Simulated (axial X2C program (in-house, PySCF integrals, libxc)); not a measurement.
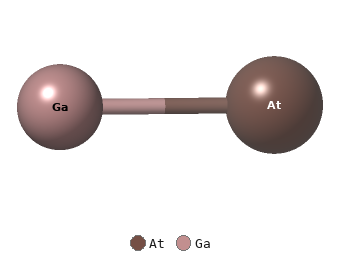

Fig. 1: The molecule at the reference distance of 2.702 Å.

# Relativistic diatomic calculation for AtGa

System: AtGa, single determinant with Ω = 0.
Method: PBE0, two-component X2C with atomic mean-field Coulomb and Gaunt terms, At dyall-cv3z, Ga dyall-cv3z (cores contracted) (axial X2C program (in-house, PySCF integrals, libxc)).

### Summary

```
                 quantity                                                                 value
                  outcome                                                             converged
           bond length rₑ                                                               2.694 Å
                       ωₑ                                                            184.0 cm⁻¹
    energy at the minimum                                                  −24827.85111 hartree
depth below the fragments                                                               2.80 eV
                 hardware  1 thread of Arm Neoverse V2, 24 GiB of memory available, shared host
                wall time                                                                 9.1 s
```

### Input
```
{"zs": [85, 31], "q": 0, "bas": ["dyall-cv3z", "dyall-cv3z"], "levels": ["PBE0", "HF", "PW91"], "cc": true, "r0": 2.71, "thr": -1.0, "nmax": 90, "npts": 10, "nst": 2, "ntry": 6}
```

The line is the task of a batch: nuclear charges, charge, bases, the levels to run, a first guess of the distance and further settings. This report covers PBE0 with spin-orbit coupling. The log is that of the reference distance 2.702 Å.

Launched within a batch (the task file carries these settings):
```bash
python <driver script> task.json out
```

### The program's output
```
two-component X2C + atomic mean field  PBE0
basis functions 256  fitting functions 1444  grid points 5804
iter        total energy     max residual
   1     -24827.836895973     2.68e+00
   2     -24827.851093821     6.94e-04
   3     -24827.851092447     7.04e-04
   4     -24827.851101858     1.68e-04
   5     -24827.851102080     5.82e-05
   6     -24827.851102142     1.88e-05
   7     -24827.851102145     2.71e-06
   8     -24827.851102145     3.88e-07
converged
one-electron -34947.29860478  Coulomb 10124.01474458  exact exchange -122.30362411  xc functional -374.70406299  nuclear repulsion 516.05549622  atomic mean-field constant -23.61505107
```

### The points of the curve

```tsv
R (Å)	E (hartree)	dipole (D; origin at the first atom, positive when the second is positive)	highest filled (eV)	lowest empty (eV)
2.351	−24827.829670	0.20	−6.24	−1.61
2.459	−24827.842389	0.84	−6.31	−1.72
2.540	−24827.847735	1.32	−6.33	−1.80
2.621	−24827.850427	1.80	−6.33	−1.89
2.702	−24827.851102	2.28	−6.31	−1.97
2.797	−24827.849993	2.82	−6.17	−2.07
2.891	−24827.847403	3.35	−6.03	−2.17
3.013	−24827.842601	4.02	−5.86	−2.29
3.161	−24827.835377	4.79	−5.67	−2.43
3.377	−24827.823735	5.84	−5.45	−2.62
```

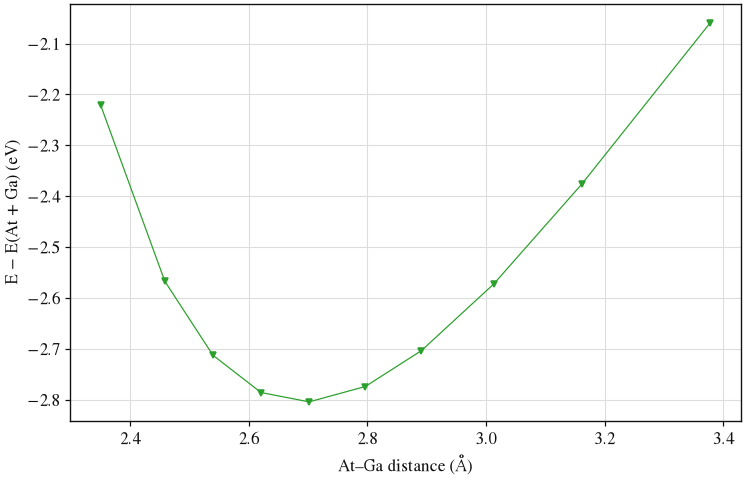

Fig. 2: Energy at 10 bond lengths, for one set of occupations held fixed; the line joins the points. A polynomial of degree 6 through 9 points gives rₑ = 2.694 Å, ωₑ = 184.0 cm⁻¹, ωₑxₑ = 0.39 cm⁻¹ and Bₑ = 0.04477 cm⁻¹. The minimum lies 2.80 eV below At + Ga, each computed as one determinant at the same level.

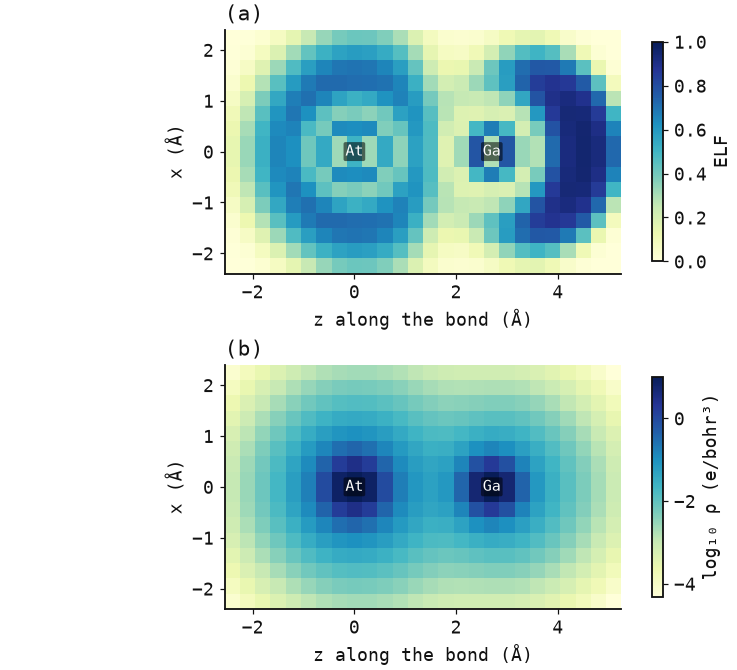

Fig. 3: (a) electron localisation function; (b) electron density on a logarithmic scale, in a plane that holds the axis, at 2.70 Å, on points 0.3 Å apart (one half computed, the other mirrored); the structure near the nuclei is finer than these points.

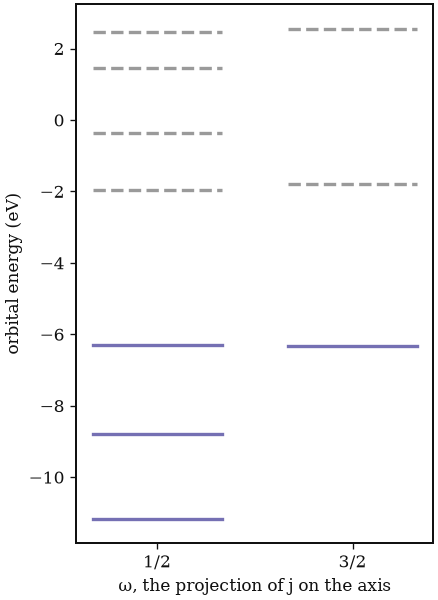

Fig. 4: Orbital energies near the frontier at 2.70 Å, filled (solid) and empty (dashed); the Kramers partners at −ω are degenerate and not drawn. The highest filled spinor (1/2; 58 % At p, 26 % Ga p) lies at −6.31 eV, the lowest empty one (1/2; 91 % Ga p, 5 % At p) at −1.97 eV.
